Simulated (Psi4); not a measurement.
**Run report: NH$_{3}$, polarizability calculation**

- system: NH$_{3}$
- method: B3LYP/cc-pVDZ-F12, RKS (Psi4 1.11)

The geometry comes from this level: GFN2-xTB.

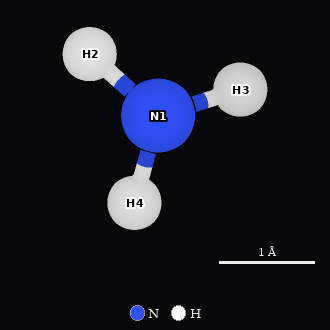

*The structure (ball-and-stick view, seen at a tilt; atoms are numbered from 1 in the order of the input).*

## Summary

```json
{"quantity": "outcome", "value": "converged"}
{"quantity": "total energy", "value": "−56.587145 hartree"}
{"quantity": "basis functions", "value": "57"}
{"quantity": "HOMO", "value": "−7.41 eV"}
{"quantity": "LUMO", "value": "0.09 eV"}
{"quantity": "dipole moment", "value": "1.53 D"}
{"quantity": "hardware", "value": "1 thread of Intel Xeon (Granite Rapids), 16 GiB of memory available, shared host"}
{"quantity": "wall time", "value": "13 s"}
{"quantity": "peak memory", "value": "0.62 GiB"}
```

## The input (job.py)
```python
import psi4

psi4.set_memory(1600000000)
psi4.set_num_threads(1)
psi4.set_output_file('h3n.out', False)

molecule = psi4.geometry("""
0 1
N     -0.068160     0.242830     0.108060
H      0.491930    -0.300470     0.753380
H     -0.891960    -0.300620    -0.118350
H      0.468190     0.358250    -0.743090
symmetry c1
""")

psi4.set_options({
    'basis': 'cc-pVDZ-F12',
    'puream': True,
    'scf_type': 'pk',
    'dft_radial_points': 99,
    'dft_spherical_points': 590,
})

e_tot, wfn = psi4.properties("B3LYP", properties=['dipole_polarizabilities'], return_wfn=True)
print(f'B3LYP energy: {e_tot:.10f} Eh')
```

Launch command:
```bash
python job.py
```

## Log
```
Psi4 1.11 release

   => Loading Basis Set <=

    Name: CC-PVDZ-F12
    Role: ORBITAL
    Keyword: BASIS

         ---------------------------------------------------------
                                   SCF
                              RKS Reference
                        1 Threads,   1525 MiB Core
         ---------------------------------------------------------

  ==> Geometry <==

    Molecular point group: c1
    Full point group: C1

    Geometry (in Angstrom), charge = 0, multiplicity = 1:

       Center              X                  Y                   Z               Mass
    ------------   -----------------  -----------------  -----------------  -----------------
         N           -0.016137939353     0.057494368515     0.025584884485    14.003074004430
         H            0.543952060647    -0.485805631485     0.670904884485     1.007825032230
         H           -0.839937939353    -0.485955631485    -0.200825115515     1.007825032230
         H            0.520212060647     0.172914368515    -0.825565115515     1.007825032230

  Running in c1 symmetry.

  Rotational constants: A =     10.03322  B =     10.02916  C =      6.25425 [cm^-1]
  Rotational constants: A = 300788.25435  B = 300666.54086  C = 187497.68121 [MHz]
  Nuclear repulsion =   11.945306870429269

  Charge       = 0
  Multiplicity = 1
  Electrons    = 10
  Nalpha       = 5
  Nbeta        = 5

  ==> Algorithm <==

  SCF Algorithm Type is PK.
  DIIS enabled.
  MOM disabled.
  Fractional occupation disabled.
  Guess Type is SAD.
  Energy threshold   = 1.00e-06
  Density threshold  = 1.00e-06
  Integral threshold = 1.00e-12

  ==> Primary Basis <==

  Basis Set: CC-PVDZ-F12
    Blend: CC-PVDZ-F12
    Number of shells: 27
    Number of basis functions: 57
    Number of Cartesian functions: 59
    Spherical Harmonics?: true
    Max angular momentum: 2

  ==> DFT Potential <==

   => LibXC <=

    Version 7.1.2

   => Composite Functional: B3LYP <=

    B3LYP Hyb-GGA Exchange-Correlation Functional

    Deriv               =              1
    GGA                 =           TRUE
    Meta                =          FALSE

    Exchange Hybrid     =           TRUE
    MP2 Hybrid          =          FALSE

   => Exchange Functionals <=

    0.0800   Slater exchange
    0.7200         Becke 88

   => Exact (HF) Exchange <=

    0.2000               HF

   => Correlation Functionals <=

    0.1900   Vosko, Wilk & Nusair (VWN5_RPA)
    0.8100   Lee, Yang & Parr

   => LibXC Density Thresholds  <==

    XC_HYB_GGA_XC_B3LYP:  1.00E-15

   => Molecular Quadrature <=

    Radial Scheme          =       TREUTLER
    Pruning Scheme         =           NONE
    Nuclear Scheme         =       TREUTLER

    Blocking Scheme        =         OCTREE
    BS radius alpha        =              1
    Pruning alpha          =              1
    Radial Points          =             99
    Spherical Points       =            590
    Total Points           =         227156
    Total Blocks           =           1687
    Max Points             =            256
    Max Functions          =             57
    Weights Tolerance      =       1.00E-15

  ==> Integral Setup <==

  Using in-core PK algorithm.
   Calculation information:
      Number of atoms:                   4
      Number of AO shells:              27
      Number of primitives:             48
      Number of atomic orbitals:        59
      Number of basis functions:        57

      Integral cutoff                 1.00e-12
      Number of threads:                 1

  Performing in-core PK
  Using 2734062 doubles for integral storage.
  We computed 71631 shell quartets total.
  Whereas there are 71631 unique shell quartets.

  ==> DiskJK: Disk-Based J/K Matrices <==

    J tasked:                  Yes
    K tasked:                  Yes
    wK tasked:                  No
    Memory [MiB]:              773
    Schwarz Cutoff:          1E-12

  Cached 100.0% of DFT collocation blocks in 0.362 [GiB].

  Minimum eigenvalue in the overlap matrix is 1.1381879140E-03.
  Reciprocal condition number of the overlap matrix is 1.6644266433E-04.
    Using symmetric orthogonalization.

  ==> Pre-Iterations <==

  SCF Guess: Superposition of Atomic Densities via on-the-fly atomic UHF (no occupation information).

   -------------------------
    Irrep   Nso     Nmo
   -------------------------
     A         57      57
   -------------------------
    Total      57      57
   -------------------------

  ==> Iterations <==

                        Total Energy        Delta E     RMS |[F,P]|

   @RKS iter SAD:   -56.16625680973688   -5.61663e+01   0.00000e+00
   @RKS iter   1:   -56.31122098798720   -1.44964e-01   1.46708e-02 ADIIS/DIIS
   @RKS iter   2:   -55.78464730750516    5.26574e-01   2.16803e-02 ADIIS/DIIS
   @RKS iter   3:   -56.58617822610447   -8.01531e-01   7.15582e-04 ADIIS/DIIS
   @RKS iter   4:   -56.58711198165201   -9.33756e-04   1.57708e-04 ADIIS/DIIS
   @RKS iter   5:   -56.58714304246018   -3.10608e-05   3.67162e-05 DIIS
   @RKS iter   6:   -56.58714468045143   -1.63799e-06   1.67239e-06 DIIS
   @RKS iter   7:   -56.58714468551895   -5.06752e-09   1.67730e-07 DIIS
  Energy and wave function converged.

  ==> Post-Iterations <==

   Electrons on quadrature grid:
      Ntotal   =   10.0000001056 ; deviation = 1.056e-07

    Orbital Energies [Eh]
    ---------------------

    Doubly Occupied:

       1A    -14.299266     2A     -0.856837     3A     -0.468752
       4A     -0.468644     5A     -0.272356

    Virtual:

       6A      0.003327     7A      0.060597     8A      0.060611
       9A      0.082761    10A      0.148799    11A      0.148858
      12A      0.181781    13A      0.404629    14A      0.404645
      15A      0.462550    16A      0.462582    17A      0.495280
      18A      0.510517    19A      0.510542    20A      0.552586
      21A      0.659958    22A      0.730967    23A      0.816422
      24A      0.816459    25A      0.959243    26A      1.060303
      27A      1.060425    28A      1.166596    29A      1.348590
      30A      1.348620    31A      1.410895    32A      1.497204
      33A      1.497323    34A      2.504503    35A      2.504541
      36A      2.564646    37A      2.681395    38A      2.810043
      39A      2.810125    40A      2.920544    41A      2.920700
      42A      2.972548    43A      3.106721    44A      3.107214
      45A      3.107437    46A      3.486241    47A      3.747949
      48A      3.748294    49A      4.067673    50A      4.067690
      51A      4.192464    52A      4.800543    53A      4.800824
      54A      7.666636    55A     12.533005    56A     12.915053
      57A     12.915311

    Final Occupation by Irrep:
              A
    DOCC [     5 ]
    NA   [     5 ]
    NB   [     5 ]

  @RKS Final Energy:   -56.58714468551895

   => Energetics <=

    Nuclear Repulsion Energy =             11.9453068704292686
    One-Electron Energy =                 -99.6639923039520141
    Two-Electron Energy =                  37.6274333260765061
    DFT Exchange-Correlation Energy =      -6.4958925780727093
    Empirical Dispersion Energy =           0.0000000000000000
    VV10 Nonlocal Energy =                  0.0000000000000000
    Total Energy =                        -56.5871446855189504

Computation Completed

Properties will be evaluated at   0.000000,   0.000000,   0.000000 [a0]

Properties computed using the B3LYP density matrix

 Multipole Moments:

 ------------------------------------------------------------------------------------
     Multipole            Electronic (a.u.)      Nuclear  (a.u.)        Total (a.u.)
 ------------------------------------------------------------------------------------

 L = 1.  Multiply by 2.5417464519 to convert [e a0] to [Debye]
 Dipole X            :         -0.0603626            0.2102521            0.1498895
 Dipole Y            :          0.2145736           -0.7490616           -0.5344879
 Dipole Z            :          0.0955854           -0.3333310           -0.2377455
 Magnitude           :                                                    0.6038768

 ------------------------------------------------------------------------------------

         ---------------------------------------------------------
                       CPSCF Linear Response Solver
         ---------------------------------------------------------

   ==> Requested Responses <==

    Dipole polarizabilities

   ==> Coupled-Perturbed RKS Solver <==

    Maxiter             =         100
    Convergence         =   1.000E-06
    Number of equations =           3
   -----------------------------------------------------
     Iter   Residual RMS      Max RMS  Remain  Time [s]
   -----------------------------------------------------
    Guess      2.422e+00    2.428e+00       3         1
        1      7.536e-01    9.723e-01       3         2
        2      2.638e-01    3.095e-01       3         2
        3      6.651e-02    7.802e-02       3         3
        4      7.801e-03    9.921e-03       3         4
        5      1.602e-03    2.377e-03       3         5
        6      1.802e-04    2.234e-04       3         6
        7      2.160e-05    2.719e-05       3         7
        8      1.918e-06    2.638e-06       3         7
        9      1.095e-07    1.280e-07       0         8
   -----------------------------------------------------

    Solver has converged.

   ==> Response Properties <==

    => Dipole polarizabilities <=

              X          Y          Z
    ----- ---------- ---------- ----------
      X     12.59778   -0.46398   -0.20623
      Y     -0.46398   14.12213    0.73622
      Z     -0.20623    0.73622   12.79454

	total time  =         11 seconds =       0.18 minutes
```

## Standard output
```
B3LYP energy: -56.5871446855 Eh
```

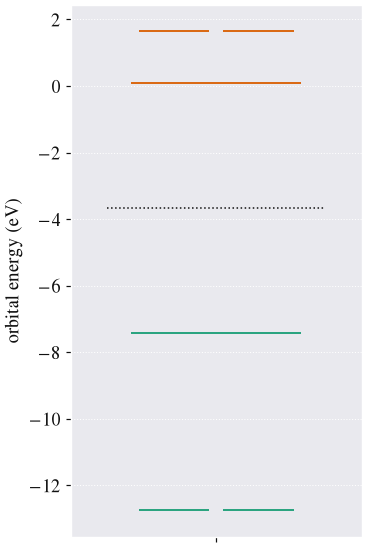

*Orbital energies near the frontier; the dotted line parts filled from empty levels, and levels within 0.02 eV of each other stand side by side.*

Highest filled −7.41 eV, lowest empty 0.09 eV, 7.50 eV apart.
